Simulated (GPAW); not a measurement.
# Co L₃-edge XANES of Co3Sn2S2 (R-3m)

What does one-electron theory with a core hole give for the Co L₃ edge of Co3Sn2S2 (R-3m)?

Main program and level: GPAW 26.7.0; X-ray absorption from dipole matrix elements to empty bands, plane-wave PAW LDA.

## (1) The starting structure

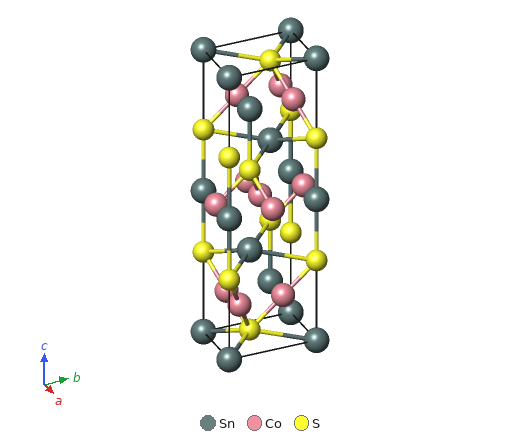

The cell as given, slightly off an axis (tin teal, cobalt pink, sulfur yellow). This picture shows the conventional cell, with its axes. Bonds to atoms that aren't drawn are left out. Some periodic images of atoms are drawn too.

Structure file:

```cif
data_structure
_symmetry_space_group_name_H-M 'R-3m:H'
_symmetry_Int_Tables_number 166
_cell_length_a 5.3574
_cell_length_b 5.3574
_cell_length_c 13.1274
_cell_angle_alpha 90.000
_cell_angle_beta 90.000
_cell_angle_gamma 120.000
_cell_volume 326.30
loop_
_atom_site_label
_atom_site_type_symbol
_atom_site_symmetry_multiplicity
_atom_site_Wyckoff_symbol
_atom_site_fract_x
_atom_site_fract_y
_atom_site_fract_z
_atom_site_occupancy
Sn1 Sn 3 a 0.00000 0.00000 0.00000 1
Sn2 Sn 3 b 0.66667 0.33333 0.83333 1
Co1 Co 9 d 0.16667 0.83333 0.83333 1
S1 S 6 c 0.00000 0.00000 0.71700 1
```

## (2) Ground state of the crystal

The ground state comes first: it tells whether the system has a gap, which decides how the excited electron is treated.

File scf.py:

```python
import numpy as np
from ase import Atoms
from ase.parallel import parprint, paropen
from gpaw import GPAW, PW, FermiDirac, Mixer, MixerDif, setup_paths
from gpaw.test import gen
setup_paths.insert(0, '.')
gen('Co', name='nch2p', xcname='LDA', corehole=(2, 1, 0), write_xml=True)
from gpaw.mpi import world
world.barrier()

atoms = Atoms('Sn2Co3S2',
    cell=[[2.678695, 1.54654528, 4.3758],
     [-2.678695, 1.54654528, 4.3758],
     [0, -3.09309056, 4.3758]],
    scaled_positions=[[0, 0, 0],
     [0.5, 0.5, 0.5],
     [0, 0.5, 0],
     [0.5, 0, 0],
     [0, 0, 0.5],
     [0.717, 0.717, 0.717],
     [0.283, 0.283, 0.283]],
    magmoms=[0.0, 0.0, 3.0, 3.0, 3.0, 0.0, 0.0],
    pbc=True)
atoms.calc = calc = GPAW(legacy_gpaw=True, mode=PW(430, force_complex_dtype=True), xc='LDA', setups={2: 'nch2p'},
    kpts={'size': (4, 4, 4), 'gamma': True}, occupations=FermiDirac(0.05),
    charge=0, mixer=MixerDif(0.05, 8, 50), maxiter=150,
    convergence={'density': 0.0001, 'eigenstates': 1e-6}, txt='scf.txt')
energy = atoms.get_potential_energy() + calc.get_reference_energy()
ef = calc.get_fermi_level()
out = dict(energy=energy, fermi=ef, forces=atoms.get_forces().tolist(), magmoms=atoms.get_magnetic_moments().tolist())
parprint(f'all-electron energy {energy:.4f} eV, Fermi level {ef:.4f} eV')
ev = np.array([[calc.get_eigenvalues(k, s) for k in range(len(calc.get_ibz_k_points()))] for s in range(calc.get_number_of_spins())])
out['homo'], out['lumo'], out['counts'] = ev[ev < ef].max(), ev[ev > ef].min(), sorted(set((ev < ef).sum((0, 2)).tolist()))
out['filled'] = (ev[:, 0] < ef).sum(1).tolist()
import json
with paropen('out.json', 'w') as f:
    json.dump(out, f)
```

The run is started by

```console
> OMP_NUM_THREADS=1 mpirun -n 4 gpaw python scf.py
```

Numbers of over 12 decimals in the logs are rounded to 6 here.

What it wrote:

```text
Input parameters:
  convergence: {density: 0.0001,
                eigenstates: 1e-06}
  kpts: {gamma: True,
         size: (4, 4, 4)}
  maxiter: 150
  mixer: {backend: pulay,
          beta: 0.05,
          method: difference,
          nmaxold: 8,
          weight: 50}
  mode: {ecut: 430.0,
         force_complex_dtype: True,
         name: pw}
  occupations: {fixmagmom: False,
                name: fermi-dirac,
                width: 0.05}
  setups: {2: nch2p}

Initialize ...

[... PAW data sets ...]

Reference energy: -470895.141624  # eV

Spin-polarized calculation.
Initial magnetic moment: 9.000000

[... convergence settings ...]
Symmetries present (total): 2
  [... symmetry matrices ...]

64 k-points: 4 x 4 x 4 Monkhorst-Pack grid + [1/8,1/8,1/8]
36 k-points in the irreducible part of the Brillouin zone
       k-points in crystal coordinates                weights
   0:     0.00000000    0.00000000    0.00000000          1/64
   1:     0.00000000    0.00000000    0.25000000          2/64
   2:     0.00000000    0.00000000    0.50000000          1/64
   3:     0.00000000    0.25000000   -0.25000000          2/64
   4:     0.00000000    0.25000000    0.00000000          2/64
   5:     0.00000000    0.25000000    0.25000000          2/64
   6:     0.00000000    0.25000000    0.50000000          2/64
   7:     0.00000000    0.50000000    0.00000000          1/64
   8:     0.00000000    0.50000000    0.25000000          2/64
   9:     0.00000000    0.50000000    0.50000000          1/64
          ...
  35:     0.50000000    0.50000000    0.50000000          1/64

Wave functions: Plane wave expansion
  Cutoff energy: 430.000 eV
  Number of coefficients (min, max): 2181, 2229
  Pulay-stress correction: 0.000000 eV/Ang^3 (de/decut=0.000000)
  Using FFTW library
  Wavefunction extrapolation:
    Improved wavefunction reuse through dual PAW basis

Occupation numbers: Fermi-Dirac:
  width: 0.0500  # eV

Eigensolver
   Davidson(niter=2)

Densities:
  Coarse grid: 27*27*27 grid
  Fine grid: 54*54*54 grid
  Total Charge: 0.000000

Density mixing:
  Method: difference
  Backend: pulay
  Linear mixing parameter: 0.05
  old densities: 8
  Width of damping distribution: 1.1
  Damping of long wavelength oscillations: 50

[... Hamiltonian set-up ...]
Number of atoms: 7
Number of atomic orbitals: 53
Number of bands in calculation: 50
Number of valence electrons: 67
Bands to converge: occupied

... initialized

Initializing position-dependent things.

Density initialized from atomic densities
Creating initial wave functions:
  50 bands from LCAO basis set

           S

           Sn

           S
         Co    Co

          Co
           Sn

Atomic positions and initial magnetic moments

Positions:
   0 Sn     0.000000    0.000000    0.000000    ( 0.0000,  0.0000,  0.0000)
   1 Sn     0.000000    0.000000    6.563700    ( 0.0000,  0.0000,  0.0000)
   2 Co    -1.339347    0.773273    2.187900    ( 0.0000,  0.0000,  3.0000)
   3 Co     1.339347    0.773273    2.187900    ( 0.0000,  0.0000,  3.0000)
   4 Co     0.000000   -1.546545    2.187900    ( 0.0000,  0.0000,  3.0000)
   5 S     -0.000000   -0.000000    9.412346    ( 0.0000,  0.0000,  0.0000)
   6 S     -0.000000   -0.000000    3.715054    ( 0.0000,  0.0000,  0.0000)

Unit cell:
           periodic     x           y           z      points  spacing
  1. axis:    yes    2.678695    1.546545    4.375800    27     0.1620
  2. axis:    yes   -2.678695    1.546545    4.375800    27     0.1620
  3. axis:    yes    0.000000   -3.093091    4.375800    27     0.1620

  Lengths:   5.358622   5.358622   5.358622
  Angles:   59.984784  59.984784  59.984784

Effective grid spacing dv^(1/3) = 0.1768

iter:   1   -50.125717                   +9.0116
iter:   2   -50.950746   -0.48  -1.21    +4.1171
iter:   3   -50.060144   -0.80  -1.28    +1.2193
[...]
iter:  14   -49.419670c  -4.26  -3.59    +0.5708
iter:  15   -49.419538c  -4.90  -3.80    +0.5271
iter:  16   -49.419338c  -4.66  -3.84    +0.4389
[...]
iter:  19   -49.419272c  -6.54c -3.44    +0.4051
[...]
iter:  25   -49.419080c  -6.17c -3.84    +0.2516
iter:  26   -49.419085c  -6.19c -3.75    +0.2726
[...]
iter:  28   -49.419080c  -4.68  -3.57    +0.2465
iter:  29   -49.419082c  -6.42c -3.71    +0.2374
iter:  30   -49.419068c  -6.69c -3.72    +0.2453
iter:  31   -49.419064c  -6.35c -3.82    +0.2263
iter:  32   -49.419047c  -5.30  -3.84    +0.1664
iter:  33   -49.419049c  -7.16c -3.78    +0.1763
[...]
iter:  38   -49.419103c  -5.47  -3.81    +0.1486
[...]
iter:  44   -49.419074c  -7.04c -3.77    +0.1350
iter:  45   -49.419089c  -6.75c -3.89    +0.1266
iter:  46   -49.419034c  -6.50c -3.88    +0.1190
iter:  47   -49.419013c  -6.71c -4.04c   +0.1121

Converged after 47 iterations.

Dipole moment: (-0.000000, 0.000000, 0.000000) |e|*Ang

Total magnetic moment: (0.000000, 0.000000, 0.112118)
Local magnetic moments:
   0 Sn ( 0.000000,  0.000000, -0.000489)
   1 Sn ( 0.000000,  0.000000, -0.000203)
   2 Co ( 0.000000,  0.000000,  0.037901)
   3 Co ( 0.000000,  0.000000,  0.037638)
   4 Co ( 0.000000,  0.000000,  0.037823)
   5 S  ( 0.000000,  0.000000,  0.001141)
   6 S  ( 0.000000,  0.000000,  0.001141)

Energy contributions relative to reference atoms: (reference = -470895.141624)

Kinetic:        +48.221334
Potential:      -38.957891
External:        +0.000000
XC:             -59.381662
Entropy (-ST):   -0.047532
Local:           +0.722972
SIC:             +0.000000
--------------------------
Free energy:    -49.442779
Extrapolated:   -49.419013

Spin contamination: 0.009934 electrons
Showing only first 2 kpts
                      Up                     Down
 Kpt  Band  Eigenvalues  Occupancy  Eigenvalues  Occupancy
  0    31      8.50238    1.00000      8.53159    1.00000
  0    32      8.50255    1.00000      8.53185    1.00000
  0    33      9.24293    0.85254      9.29934    0.65171
  0    34      9.45898    0.07134      9.49470    0.03624

  1    31      8.53641    1.00000      8.56742    1.00000
  1    32      8.60730    1.00000      8.63195    1.00000
  1    33      9.36780    0.32239      9.39894    0.20336
  1    34      9.44940    0.08513      9.49766    0.03423

Fermi level: 9.33066

No gap
No difference between direct/indirect transitions

Forces in eV/Ang:
  0 Sn    0.00000    0.00000    0.00000
  1 Sn    0.00000    0.00000    0.00000
  2 Co    0.00000    0.00000    0.00000
  3 Co    0.00000    0.00000    0.00000
  4 Co    0.00000    0.00000    0.00000
  5 S     0.00053    0.00036    0.95203
  6 S    -0.00053   -0.00036   -0.95203
Scalar-relativistic atomic LDA calculation for Co (Cobalt, Z=27)
Core hole in 2p state (2p occupation: 6.0)
600 radial gridpoints.
|------------------------------------------------|
|------------------------------------------------|
[... the atom generator's iteration count ...]

Energy contributions:
-------------------------
Kinetic:    +1407.487514
XC:           -56.894172
Potential:  -2741.124007
-------------------------
Total:      -1390.530665

state      eigenvalue         ekin         rmax
-----------------------------------------------
1s^2.0 :  -278.329246   360.404936        0.037
2s^2.0 :   -32.958468    66.437405        0.214
2p^6.0 :   -28.277481    64.905163        0.172
3s^2.0 :    -3.742611    14.568668        0.669
3p^6.0 :    -2.407833    12.764863        0.678
3d^7.0 :    -0.310948     8.018762        0.664
4s^2.0 :    -0.208457     1.257002        2.302
4p^0.0 :    -0.050964     0.555593        3.214
-----------------------------------------------
(units: Bohr and Hartree)

Generating PAW setup
Kinetic energy of the core from tauc = 1359.856883
Cutoffs:
rc(s)=1.900
rc(p)=2.000
rc(d)=1.900
rc(vbar)=1.710
rc(comp)=1.900
rc(nct)=2.000

Kinetic energy of the core states: 1348.842173
Charge: 0.0
Core electrons: 18.0
Valence electrons: 9.0
Pseudo-core charge: 1.122927
Shape function alpha=2.770
Pseudo-electron charge 5.474171
state    eigenvalue         norm
--------------------------------
4s(2) :    -0.208457     0.996153
*s    :     0.791543
4p(0) :    -0.050964     0.994237
*p    :     0.949036
3d(7) :    -0.310948     0.336991
*d    :     0.689052
--------------------------------

Diagonalizing with gridspacing h=0.050

state   all-electron     PAW
-------------------------------
4s:      -0.208457    -0.208580
4p:      -0.050964    -0.050994
3d:      -0.310948    -0.311607
*f:                    0.071191
-------------------------------
all-electron energy -470944.5606 eV, Fermi level 9.3307 eV
```

Wall time 2.4 min (4 MPI ranks of Intel Xeon Platinum 8375C at 2.90GHz (Ice Lake), shared host); peak memory 0.36 GiB; 9.8 min of CPU time.

The mesh shows no gap, so the system is treated as a metal and the core electron is put at the Fermi level (neutral cell).

## (3) Reference energy of the cell

The photon energy needs a difference of total energies, so the cell and mesh of the coming hole run are first run without a hole.

This run holds the same structure in another cell (α 60.0 → 90.0°, β 60.0 → 120.0°, γ 60.0 → 120.0°).

scf.py: that of step 2 with these lines changed.

```diff
@@ -11,12 +11,12 @@
 atoms = Atoms('Sn2Co3S2',
-    cell=[[2.678695, 1.54654528, 4.3758],
-     [-2.678695, 1.54654528, 4.3758],
-     [0, -3.09309056, 4.3758]],
+    cell=[[-5.35739, 0, 0],
+     [2.678695, -4.63963584, 0],
+     [2.678695, 1.54654528, 4.3758]],
     scaled_positions=[[0, 0, 0],
+     [0, 0.5, 0.5],
+     [0.5, 0, 0.5],
+     [0, 0, 0.5],
      [0.5, 0.5, 0.5],
-     [0, 0.5, 0],
-     [0.5, 0, 0],
-     [0, 0, 0.5],
-     [0.717, 0.717, 0.717],
-     [0.283, 0.283, 0.283]],
+     [0.434, 0.717, 0.151],
+     [0.566, 0.283, 0.849]],
     magmoms=[0.0, 0.0, 3.0, 3.0, 3.0, 0.0, 0.0],
@@ -24,3 +24,3 @@
 atoms.calc = calc = GPAW(legacy_gpaw=True, mode=PW(430, force_complex_dtype=True), xc='LDA', setups={2: 'nch2p'},
-    kpts={'size': (4, 4, 4), 'gamma': True}, occupations=FermiDirac(0.05),
+    kpts={'size': (4, 4, 4), 'gamma': True}, occupations=FermiDirac(0.1),
     charge=0, mixer=MixerDif(0.05, 8, 50), maxiter=150,
```

What it wrote:

```text
Input parameters:
  convergence: {density: 0.0001,
                eigenstates: 1e-06}
  kpts: {gamma: True,
         size: (4, 4, 4)}
  maxiter: 150
  mixer: {backend: pulay,
          beta: 0.05,
          method: difference,
          nmaxold: 8,
          weight: 50}
  mode: {ecut: 430.0,
         force_complex_dtype: True,
         name: pw}
  occupations: {fixmagmom: False,
                name: fermi-dirac,
[...]
*s    :     0.791543
4p(0) :    -0.050964     0.994237
*p    :     0.949036
3d(7) :    -0.310948     0.336991
*d    :     0.689052
--------------------------------

Diagonalizing with gridspacing h=0.050

state   all-electron     PAW
-------------------------------
4s:      -0.208457    -0.208580
4p:      -0.050964    -0.050994
3d:      -0.310948    -0.311607
*f:                    0.071191
-------------------------------
all-electron energy -470944.5685 eV, Fermi level 9.3037 eV
[key lines of the parts left out:]
Converged after 16 iterations.
Dipole moment: (-0.000000, 0.000000, -0.000000) |e|*Ang
Free energy:    -49.507752
Fermi level: 9.30366
```

Wall time 59 s (4 MPI ranks); peak memory 0.36 GiB; 3.9 min of CPU time.

Reference energy: -470944.568 eV with the cores included.

(Continued in part 2 of 2.)

[Banner, clock and machine lines of the logs are left out without a mark of their own.]

[Logs are printed without paths, hosts, clocks, repeated set-up lines and the standing remarks that a program may print on its own settings, such as how far it seeks lower states.]

[Hosts, paths, dates, database ids (printed as entryN), source tags and the programs' standing remarks are cut or masked in the printed files.]

[Lists of maxima count a maximum above −3 eV only where it reaches 4 % of the highest in the window and stands out from its surroundings by 2 % of it (1.5 % where it reaches 55 %); shoulders and weaker maxima are passed over, and of the rest the first, up to two pre-edge ones and the few strongest are named.]
